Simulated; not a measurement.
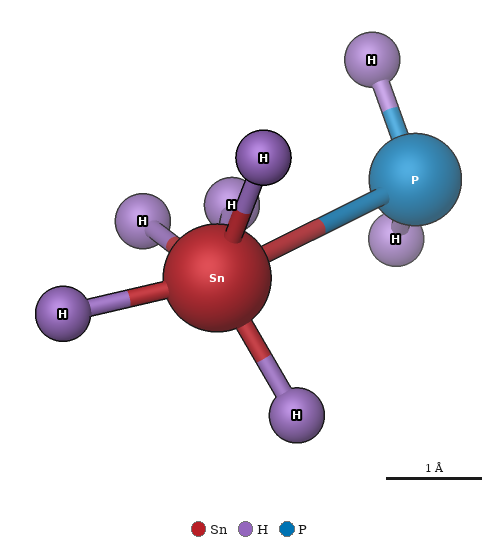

Fig. 1: The structure as given in the input (ball-and-stick view, seen at a tilt). Sticks mark near contacts.

# Molecular dynamics of SnPH7 (part 1 of 2)

- system: SnPH7
- method: RKS BHLYP/def2-SVP

It belongs to a series of runs on one base structure; here: dynamics from the highest image of the converged band.

The input
```yaml
crystal:
  periodic: [false, false, false]
  atoms:
    - { symbol: Sn, position_ang: [-0.12595, 0.100359, -0.192082] }
    - { symbol: H, position_ang: [-0.138046, -0.598125, 1.691901] }
    - { symbol: H, position_ang: [1.596381, -0.021685, -0.048063] }
    - { symbol: H, position_ang: [-0.508895, 1.748632, -0.307737] }
    - { symbol: H, position_ang: [-0.631301, -1.062941, -1.316855] }
    - { symbol: P, position_ang: [-2.901922, -0.131524, 0.835857] }
    - { symbol: H, position_ang: [-3.012841, -1.428628, 1.401988] }
    - { symbol: H, position_ang: [-2.908477, 0.546081, 2.083188] }
    - { symbol: H, position_ang: [-1.069451, -0.464268, 1.472005] }
basis:
  gaussian: { orbitals: def2-SVP }
hamiltonian:
  xc: { name: BHLYP }
md:
  timestep: 0.5
  n_steps: 124
  ensemble: nve
  temperature: 300.0
  initial_velocities: maxwell_boltzmann
  seed: 5648
```

Run on 1 thread of Intel Xeon @ 2.50GHz (Skylake/Cascade Lake), 32 GiB of memory available, shared host.

Run as:
```bash
dft run input.yaml --threads 1 --pin off --max-ram 2048MiB --backend cpu --events-out ev --progress --plain --runs-dir out
```

Output
```
Engine: dft, x86_64-unknown-linux-gnu
Functional definition: BHLYP
  parameter a = 0.5
  exchange = (1 - a)*b88_x + a*exact_x
  correlation = lyp_c
925 factors; integrals over basis functions are off by at most 3.5e-4 eV
mean field evaluation 1: about -15223.8156 eV, gradient 1.4e1 eV
mean field evaluation 2: about -15224.1252 eV, gradient 1.1e1 eV
mean field evaluation 4: about -15224.5312 eV, gradient 4.4e-1 eV
mean field evaluation 8: about -15224.5334 eV, gradient 7.3e-3 eV
mean field -15224.53344524 eV, -559.4912845531 hartree, gradient 9.5e-6 eV, S^2 0.000000; 0 other end points of the search recorded, 0 dependent functions left out
the calculation of the forces begins
reference -15224.53362645 eV, -559.4912912126 hartree; 22, 22 occupied and 57, 57 virtual orbitals, 925 factors
md step     0: t =     0.00 fs  T =   300.0 K  F+E_penalty+E_count = -15224.53344524 eV  E_kin = 0.271446 eV  conserved = -15224.26199924 eV  (25 SCF iters)
these checks for a lower state are left out or cut short: starts, cluster_reference, orbital_swaps, neighbouring_geometries, increment
925 factors; integrals over basis functions are off by at most 3.5e-4 eV
mean field evaluation 16: about -15224.5274 eV, gradient 9.3e-1 eV
mean field -15224.53254478 eV, -559.4912514620 hartree, gradient 4.1e-5 eV, S^2 0.000000; 0 other end points of the search recorded, 0 dependent functions left out
the calculation of the forces begins
reference -15224.53272568 eV, -559.4912581098 hartree; 22, 22 occupied and 57, 57 virtual orbitals, 925 factors
md step     1: t =     0.50 fs  T =   299.0 K  F+E_penalty+E_count = -15224.53254478 eV  E_kin = 0.270573 eV  conserved = -15224.26197145 eV  (25 SCF iters)
[... from here on the SCF iterations and repeated set-up lines of each step are left out, up to the last step ...]
md step     2: t =     1.00 fs  T =   296.5 K  F+E_penalty+E_count = -15224.53015455 eV  E_kin = 0.268251 eV  conserved = -15224.26190396 eV  (24 SCF iters)
md step     3: t =     1.50 fs  T =   293.5 K  F+E_penalty+E_count = -15224.52733243 eV  E_kin = 0.265531 eV  conserved = -15224.26180170 eV  (25 SCF iters)
md step     4: t =     2.00 fs  T =   291.8 K  F+E_penalty+E_count = -15224.52569721 eV  E_kin = 0.264024 eV  conserved = -15224.26167295 eV  (24 SCF iters)
md step     5: t =     2.50 fs  T =   293.7 K  F+E_penalty+E_count = -15224.52729972 eV  E_kin = 0.265773 eV  conserved = -15224.26152698 eV  (24 SCF iters)
md step     6: t =     3.00 fs  T =   301.8 K  F+E_penalty+E_count = -15224.53448518 eV  E_kin = 0.273115 eV  conserved = -15224.26137050 eV  (24 SCF iters)
md step     7: t =     3.50 fs  T =   319.0 K  F+E_penalty+E_count = -15224.54979973 eV  E_kin = 0.288595 eV  conserved = -15224.26120507 eV  (24 SCF iters)
md step     8: t =     4.00 fs  T =   348.1 K  F+E_penalty+E_count = -15224.57597915 eV  E_kin = 0.314951 eV  conserved = -15224.26102797 eV  (24 SCF iters)
md step     9: t =     4.50 fs  T =   392.5 K  F+E_penalty+E_count = -15224.61601191 eV  E_kin = 0.355174 eV  conserved = -15224.26083745 eV  (24 SCF iters)
md step    10: t =     5.00 fs  T =   456.0 K  F+E_penalty+E_count = -15224.67320007 eV  E_kin = 0.412556 eV  conserved = -15224.26064399 eV  (24 SCF iters)
md step    11: t =     5.50 fs  T =   542.2 K  F+E_penalty+E_count = -15224.75105295 eV  E_kin = 0.490565 eV  conserved = -15224.26048751 eV  (24 SCF iters)
md step    12: t =     6.00 fs  T =   654.6 K  F+E_penalty+E_count = -15224.85275721 eV  E_kin = 0.592296 eV  conserved = -15224.26046134 eV  (24 SCF iters)
md step    13: t =     6.50 fs  T =   794.8 K  F+E_penalty+E_count = -15224.97988369 eV  E_kin = 0.719147 eV  conserved = -15224.26073623 eV  (24 SCF iters)
md step    14: t =     7.00 fs  T =   959.8 K  F+E_penalty+E_count = -15225.12998913 eV  E_kin = 0.868416 eV  conserved = -15224.26157282 eV  (24 SCF iters)
md step    15: t =     7.50 fs  T =  1138.0 K  F+E_penalty+E_count = -15225.29298933 eV  E_kin = 1.029699 eV  conserved = -15224.26329018 eV  (23 SCF iters)
md step    16: t =     8.00 fs  T =  1305.0 K  F+E_penalty+E_count = -15225.44691623 eV  E_kin = 1.180793 eV  conserved = -15224.26612280 eV  (22 SCF iters)
md step    17: t =     8.50 fs  T =  1420.8 K  F+E_penalty+E_count = -15225.55540371 eV  E_kin = 1.285537 eV  conserved = -15224.26986655 eV  (22 SCF iters)
md step    18: t =     9.00 fs  T =  1435.7 K  F+E_penalty+E_count = -15225.57232615 eV  E_kin = 1.299046 eV  conserved = -15224.27327970 eV  (22 SCF iters)
md step    19: t =     9.50 fs  T =  1313.3 K  F+E_penalty+E_count = -15225.46196495 eV  E_kin = 1.188291 eV  conserved = -15224.27367432 eV  (22 SCF iters)
md step    20: t =    10.00 fs  T =  1071.9 K  F+E_penalty+E_count = -15225.23816414 eV  E_kin = 0.969917 eV  conserved = -15224.26824712 eV  (21 SCF iters)
md step    21: t =    10.50 fs  T =   818.9 K  F+E_penalty+E_count = -15224.99929393 eV  E_kin = 0.740945 eV  conserved = -15224.25834884 eV  (22 SCF iters)
md step    22: t =    11.00 fs  T =   716.0 K  F+E_penalty+E_count = -15224.89975658 eV  E_kin = 0.647836 eV  conserved = -15224.25192015 eV  (22 SCF iters)
md step    23: t =    11.50 fs  T =   861.1 K  F+E_penalty+E_count = -15225.03483390 eV  E_kin = 0.779132 eV  conserved = -15224.25570201 eV  (22 SCF iters)
md step    24: t =    12.00 fs  T =  1197.5 K  F+E_penalty+E_count = -15225.34924089 eV  E_kin = 1.083494 eV  conserved = -15224.26574720 eV  (21 SCF iters)
md step    25: t =    12.50 fs  T =  1566.6 K  F+E_penalty+E_count = -15225.69060978 eV  E_kin = 1.417470 eV  conserved = -15224.27314006 eV  (21 SCF iters)
md step    26: t =    13.00 fs  T =  1835.6 K  F+E_penalty+E_count = -15225.93528947 eV  E_kin = 1.660873 eV  conserved = -15224.27441661 eV  (21 SCF iters)
md step    27: t =    13.50 fs  T =  1961.0 K  F+E_penalty+E_count = -15226.04603392 eV  E_kin = 1.774329 eV  conserved = -15224.27170515 eV  (21 SCF iters)
md step    28: t =    14.00 fs  T =  1968.0 K  F+E_penalty+E_count = -15226.04872108 eV  E_kin = 1.780689 eV  conserved = -15224.26803202 eV  (21 SCF iters)
md step    29: t =    14.50 fs  T =  1906.0 K  F+E_penalty+E_count = -15225.98960123 eV  E_kin = 1.724542 eV  conserved = -15224.26505953 eV  (21 SCF iters)
md step    30: t =    15.00 fs  T =  1818.9 K  F+E_penalty+E_count = -15225.90899842 eV  E_kin = 1.645809 eV  conserved = -15224.26318957 eV  (21 SCF iters)
md step    31: t =    15.50 fs  T =  1736.2 K  F+E_penalty+E_count = -15225.83321362 eV  E_kin = 1.570985 eV  conserved = -15224.26222851 eV  (22 SCF iters)
md step    32: t =    16.00 fs  T =  1673.5 K  F+E_penalty+E_count = -15225.77601792 eV  E_kin = 1.514186 eV  conserved = -15224.26183217 eV  (22 SCF iters)
md step    33: t =    16.50 fs  T =  1637.2 K  F+E_penalty+E_count = -15225.74306589 eV  E_kin = 1.481359 eV  conserved = -15224.26170686 eV  (22 SCF iters)
md step    34: t =    17.00 fs  T =  1629.4 K  F+E_penalty+E_count = -15225.73597983 eV  E_kin = 1.474312 eV  conserved = -15224.26166832 eV  (22 SCF iters)
md step    35: t =    17.50 fs  T =  1650.5 K  F+E_penalty+E_count = -15225.75502693 eV  E_kin = 1.493393 eV  conserved = -15224.26163405 eV  (22 SCF iters)
md step    36: t =    18.00 fs  T =  1700.6 K  F+E_penalty+E_count = -15225.80035712 eV  E_kin = 1.538761 eV  conserved = -15224.26159635 eV  (23 SCF iters)
md step    37: t =    18.50 fs  T =  1780.0 K  F+E_penalty+E_count = -15225.87215456 eV  E_kin = 1.610563 eV  conserved = -15224.26159169 eV  (22 SCF iters)
md step    38: t =    19.00 fs  T =  1888.1 K  F+E_penalty+E_count = -15225.97011620 eV  E_kin = 1.708436 eV  conserved = -15224.26168037 eV  (22 SCF iters)
md step    39: t =    19.50 fs  T =  2023.2 K  F+E_penalty+E_count = -15226.09256505 eV  E_kin = 1.830630 eV  conserved = -15224.26193514 eV  (22 SCF iters)
md step    40: t =    20.00 fs  T =  2180.5 K  F+E_penalty+E_count = -15226.23538130 eV  E_kin = 1.972948 eV  conserved = -15224.26243308 eV  (21 SCF iters)
md step    41: t =    20.50 fs  T =  2351.4 K  F+E_penalty+E_count = -15226.39086837 eV  E_kin = 2.127615 eV  conserved = -15224.26325292 eV  (26 SCF iters)
md step    42: t =    21.00 fs  T =  2522.3 K  F+E_penalty+E_count = -15226.54668143 eV  E_kin = 2.282231 eV  conserved = -15224.26445009 eV  (22 SCF iters)
md step    43: t =    21.50 fs  T =  2673.7 K  F+E_penalty+E_count = -15226.68521091 eV  E_kin = 2.419211 eV  conserved = -15224.26599974 eV  (26 SCF iters)
md step    44: t =    22.00 fs  T =  2781.4 K  F+E_penalty+E_count = -15226.78435271 eV  E_kin = 2.516685 eV  conserved = -15224.26766746 eV  (26 SCF iters)
md step    45: t =    22.50 fs  T =  2821.2 K  F+E_penalty+E_count = -15226.82150703 eV  E_kin = 2.552662 eV  conserved = -15224.26884541 eV  (26 SCF iters)
md step    46: t =    23.00 fs  T =  2778.9 K  F+E_penalty+E_count = -15226.78294260 eV  E_kin = 2.514414 eV  conserved = -15224.26852833 eV  (26 SCF iters)
md step    47: t =    23.50 fs  T =  2666.1 K  F+E_penalty+E_count = -15226.67813694 eV  E_kin = 2.412298 eV  conserved = -15224.26583872 eV  (26 SCF iters)
md step    48: t =    24.00 fs  T =  2530.4 K  F+E_penalty+E_count = -15226.55078047 eV  E_kin = 2.289517 eV  conserved = -15224.26126372 eV  (26 SCF iters)
md step    49: t =    24.50 fs  T =  2444.9 K  F+E_penalty+E_count = -15226.46954258 eV  E_kin = 2.212153 eV  conserved = -15224.25738912 eV  (26 SCF iters)
md step    50: t =    25.00 fs  T =  2468.4 K  F+E_penalty+E_count = -15226.49064097 eV  E_kin = 2.233478 eV  conserved = -15224.25716262 eV  (26 SCF iters)
md step    51: t =    25.50 fs  T =  2604.4 K  F+E_penalty+E_count = -15226.61726388 eV  E_kin = 2.356482 eV  conserved = -15224.26078161 eV  (26 SCF iters)
md step    52: t =    26.00 fs  T =  2797.5 K  F+E_penalty+E_count = -15226.79672732 eV  E_kin = 2.531230 eV  conserved = -15224.26549684 eV  (21 SCF iters)
md step    53: t =    26.50 fs  T =  2972.4 K  F+E_penalty+E_count = -15226.95806575 eV  E_kin = 2.689462 eV  conserved = -15224.26860405 eV  (21 SCF iters)
md step    54: t =    27.00 fs  T =  3074.2 K  F+E_penalty+E_count = -15227.05103284 eV  E_kin = 2.781641 eV  conserved = -15224.26939220 eV  (21 SCF iters)
md step    55: t =    27.50 fs  T =  3083.7 K  F+E_penalty+E_count = -15227.05873473 eV  E_kin = 2.790167 eV  conserved = -15224.26856747 eV  (21 SCF iters)
md step    56: t =    28.00 fs  T =  3008.7 K  F+E_penalty+E_count = -15226.98936329 eV  E_kin = 2.722320 eV  conserved = -15224.26704290 eV  (21 SCF iters)
md step    57: t =    28.50 fs  T =  2871.3 K  F+E_penalty+E_count = -15226.86340908 eV  E_kin = 2.598030 eV  conserved = -15224.26537868 eV  (25 SCF iters)
md step    58: t =    29.00 fs  T =  2698.0 K  F+E_penalty+E_count = -15226.70501636 eV  E_kin = 2.441210 eV  conserved = -15224.26380597 eV  (26 SCF iters)
md step    59: t =    29.50 fs  T =  2514.9 K  F+E_penalty+E_count = -15226.53791213 eV  E_kin = 2.275499 eV  conserved = -15224.26241265 eV  (26 SCF iters)
md step    60: t =    30.00 fs  T =  2345.5 K  F+E_penalty+E_count = -15226.38353506 eV  E_kin = 2.122256 eV  conserved = -15224.26127933 eV  (24 SCF iters)
md step    61: t =    30.50 fs  T =  2209.2 K  F+E_penalty+E_count = -15226.25946830 eV  E_kin = 1.998958 eV  conserved = -15224.26051014 eV  (26 SCF iters)
md step    62: t =    31.00 fs  T =  2119.2 K  F+E_penalty+E_count = -15226.17769078 eV  E_kin = 1.917502 eV  conserved = -15224.26018858 eV  (25 SCF iters)
md step    63: t =    31.50 fs  T =  2081.0 K  F+E_penalty+E_count = -15226.14326004 eV  E_kin = 1.882949 eV  conserved = -15224.26031072 eV  (26 SCF iters)
md step    64: t =    32.00 fs  T =  2092.8 K  F+E_penalty+E_count = -15226.15433571 eV  E_kin = 1.893572 eV  conserved = -15224.26076418 eV  (26 SCF iters)
md step    65: t =    32.50 fs  T =  2146.8 K  F+E_penalty+E_count = -15226.20384562 eV  E_kin = 1.942478 eV  conserved = -15224.26136795 eV  (27 SCF iters)
md step    66: t =    33.00 fs  T =  2232.7 K  F+E_penalty+E_count = -15226.28218801 eV  E_kin = 2.020237 eV  conserved = -15224.26195121 eV  (26 SCF iters)
md step    67: t =    33.50 fs  T =  2340.2 K  F+E_penalty+E_count = -15226.37983727 eV  E_kin = 2.117421 eV  conserved = -15224.26241611 eV  (26 SCF iters)
md step    68: t =    34.00 fs  T =  2460.3 K  F+E_penalty+E_count = -15226.48891654 eV  E_kin = 2.226157 eV  conserved = -15224.26275978 eV  (26 SCF iters)
md step    69: t =    34.50 fs  T =  2586.5 K  F+E_penalty+E_count = -15226.60338114 eV  E_kin = 2.340321 eV  conserved = -15224.26306002 eV  (25 SCF iters)
md step    70: t =    35.00 fs  T =  2712.7 K  F+E_penalty+E_count = -15226.71798557 eV  E_kin = 2.454537 eV  conserved = -15224.26344896 eV  (25 SCF iters)
md step    71: t =    35.50 fs  T =  2831.9 K  F+E_penalty+E_count = -15226.82645319 eV  E_kin = 2.562373 eV  conserved = -15224.26408046 eV  (26 SCF iters)
md step    72: t =    36.00 fs  T =  2933.5 K  F+E_penalty+E_count = -15226.91937431 eV  E_kin = 2.654286 eV  conserved = -15224.26508805 eV  (25 SCF iters)
md step    73: t =    36.50 fs  T =  3001.8 K  F+E_penalty+E_count = -15226.98255642 eV  E_kin = 2.716055 eV  conserved = -15224.26650177 eV  (25 SCF iters)
md step    74: t =    37.00 fs  T =  3016.2 K  F+E_penalty+E_count = -15226.99716318 eV  E_kin = 2.729083 eV  conserved = -15224.26807980 eV  (25 SCF iters)
md step    75: t =    37.50 fs  T =  2956.4 K  F+E_penalty+E_count = -15226.94406946 eV  E_kin = 2.674980 eV  conserved = -15224.26908912 eV  (25 SCF iters)
md step    76: t =    38.00 fs  T =  2814.9 K  F+E_penalty+E_count = -15226.81525681 eV  E_kin = 2.546977 eV  conserved = -15224.26827940 eV  (25 SCF iters)
md step    77: t =    38.50 fs  T =  2615.8 K  F+E_penalty+E_count = -15226.63146124 eV  E_kin = 2.366816 eV  conserved = -15224.26464539 eV  (26 SCF iters)
md step    78: t =    39.00 fs  T =  2425.8 K  F+E_penalty+E_count = -15226.45404925 eV  E_kin = 2.194956 eV  conserved = -15224.25909326 eV  (26 SCF iters)
md step    79: t =    39.50 fs  T =  2335.6 K  F+E_penalty+E_count = -15226.36842444 eV  E_kin = 2.113257 eV  conserved = -15224.25516718 eV  (23 SCF iters)
md step    80: t =    40.00 fs  T =  2405.2 K  F+E_penalty+E_count = -15226.43248881 eV  E_kin = 2.176269 eV  conserved = -15224.25621953 eV  (26 SCF iters)
md step    81: t =    40.50 fs  T =  2618.2 K  F+E_penalty+E_count = -15226.63054729 eV  E_kin = 2.369043 eV  conserved = -15224.26150391 eV  (26 SCF iters)
md step    82: t =    41.00 fs  T =  2891.9 K  F+E_penalty+E_count = -15226.88369401 eV  E_kin = 2.616640 eV  conserved = -15224.26705413 eV  (26 SCF iters)
md step    83: t =    41.50 fs  T =  3133.4 K  F+E_penalty+E_count = -15227.10516506 eV  E_kin = 2.835208 eV  conserved = -15224.26995756 eV  (26 SCF iters)
md step    84: t =    42.00 fs  T =  3286.6 K  F+E_penalty+E_count = -15227.24386848 eV  E_kin = 2.973798 eV  conserved = -15224.27006999 eV  (26 SCF iters)
md step    85: t =    42.50 fs  T =  3339.1 K  F+E_penalty+E_count = -15227.28995464 eV  E_kin = 3.021303 eV  conserved = -15224.26865157 eV  (26 SCF iters)
md step    86: t =    43.00 fs  T =  3306.3 K  F+E_penalty+E_count = -15227.25847787 eV  E_kin = 2.991611 eV  conserved = -15224.26686703 eV  (26 SCF iters)
md step    87: t =    43.50 fs  T =  3212.9 K  F+E_penalty+E_count = -15227.17244713 eV  E_kin = 2.907136 eV  conserved = -15224.26531112 eV  (21 SCF iters)
md step    88: t =    44.00 fs  T =  3082.6 K  F+E_penalty+E_count = -15227.05332856 eV  E_kin = 2.789185 eV  conserved = -15224.26414312 eV  (21 SCF iters)
md step    89: t =    44.50 fs  T =  2933.9 K  F+E_penalty+E_count = -15226.91794525 eV  E_kin = 2.654635 eV  conserved = -15224.26331055 eV  (21 SCF iters)
md step    90: t =    45.00 fs  T =  2780.7 K  F+E_penalty+E_count = -15226.77874906 eV  E_kin = 2.516056 eV  conserved = -15224.26269338 eV  (21 SCF iters)
md step    91: t =    45.50 fs  T =  2633.8 K  F+E_penalty+E_count = -15226.64530322 eV  E_kin = 2.383128 eV  conserved = -15224.26217497 eV  (21 SCF iters)
md step    92: t =    46.00 fs  T =  2502.3 K  F+E_penalty+E_count = -15226.52583844 eV  E_kin = 2.264161 eV  conserved = -15224.26167701 eV  (21 SCF iters)
md step    93: t =    46.50 fs  T =  2395.1 K  F+E_penalty+E_count = -15226.42829328 eV  E_kin = 2.167113 eV  conserved = -15224.26117985 eV  (22 SCF iters)
md step    94: t =    47.00 fs  T =  2320.7 K  F+E_penalty+E_count = -15226.36051373 eV  E_kin = 2.099786 eV  conserved = -15224.26072724 eV  (22 SCF iters)
md step    95: t =    47.50 fs  T =  2286.8 K  F+E_penalty+E_count = -15226.32954162 eV  E_kin = 2.069133 eV  conserved = -15224.26040852 eV  (22 SCF iters)
md step    96: t =    48.00 fs  T =  2298.7 K  F+E_penalty+E_count = -15226.34026768 eV  E_kin = 2.079950 eV  conserved = -15224.26031745 eV  (22 SCF iters)
md step    97: t =    48.50 fs  T =  2358.0 K  F+E_penalty+E_count = -15226.39404611 eV  E_kin = 2.133539 eV  conserved = -15224.26050716 eV  (22 SCF iters)
md step    98: t =    49.00 fs  T =  2461.2 K  F+E_penalty+E_count = -15226.48791695 eV  E_kin = 2.226948 eV  conserved = -15224.26096866 eV  (22 SCF iters)
md step    99: t =    49.50 fs  T =  2600.6 K  F+E_penalty+E_count = -15226.61474011 eV  E_kin = 2.353091 eV  conserved = -15224.26164909 eV  (22 SCF iters)
md step   100: t =    50.00 fs  T =  2764.6 K  F+E_penalty+E_count = -15226.76399139 eV  E_kin = 2.501496 eV  conserved = -15224.26249567 eV  (22 SCF iters)
md step   101: t =    50.50 fs  T =  2938.8 K  F+E_penalty+E_count = -15226.92259996 eV  E_kin = 2.659105 eV  conserved = -15224.26349511 eV  (21 SCF iters)
```

Run time: the BHLYP/def2-SVP dynamics run behind this (9 atoms in its input) needed 8.5 min (wall time) on one thread of Intel Xeon Platinum 8175M (Skylake/Cascade Lake). The machine was shared, and the program was a development build.
